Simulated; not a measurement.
# A look at 54SiO₂–34B₂O₃–6CaO–6Na₂O (mol %) glass

A 54SiO₂–34B₂O₃–6CaO–6Na₂O (mol %) glass at 2.40 g/cm³. 127 atoms were melted at 3000 K with Guillot and Sator's pair potential (2007) with the boron terms of Wang and co-workers (2018) and cooled to 300 K at 50 K/ps. After that the atoms were relaxed with LDA in the fixed cell. At this density LDA finds a pressure of −2.4 GPa: the cell would rather shrink. The frame is the periodic cell; solids at its faces reach over the edge.

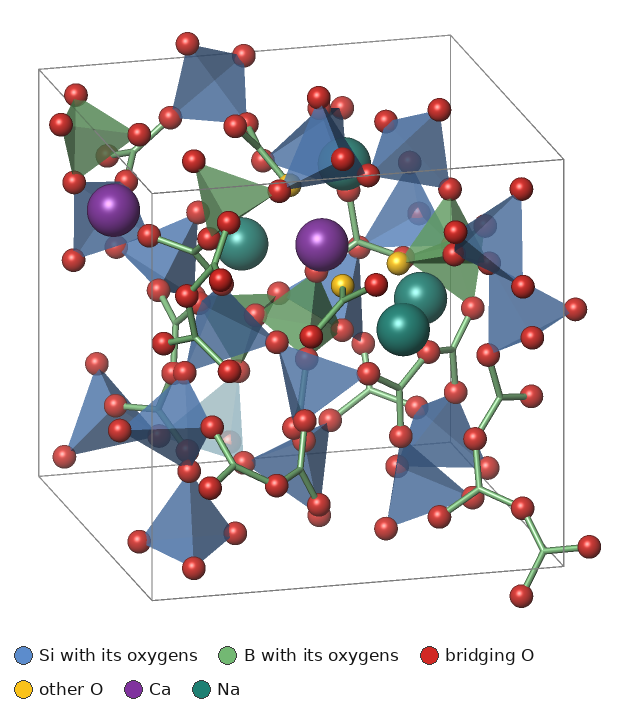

Each solid has a Si or B atom inside and that atom's oxygens at its corners; atoms with fewer than four oxygens are drawn with sticks. 75 of the 78 oxygens (red) bridge: they belong to two or more such atoms. The other 3 (yellow) don't. Neighbouring groups share one corner each, never an edge.

Unless a measurement is named, the values are calculated.

Run time: 5.4 min on 4 threads of Arm Neoverse V1, shared host (relaxation of atoms, LDA, Na4Ca2Si19B24O78, 127 atoms, k-mesh 1×1×1, cutoff 420 eV).
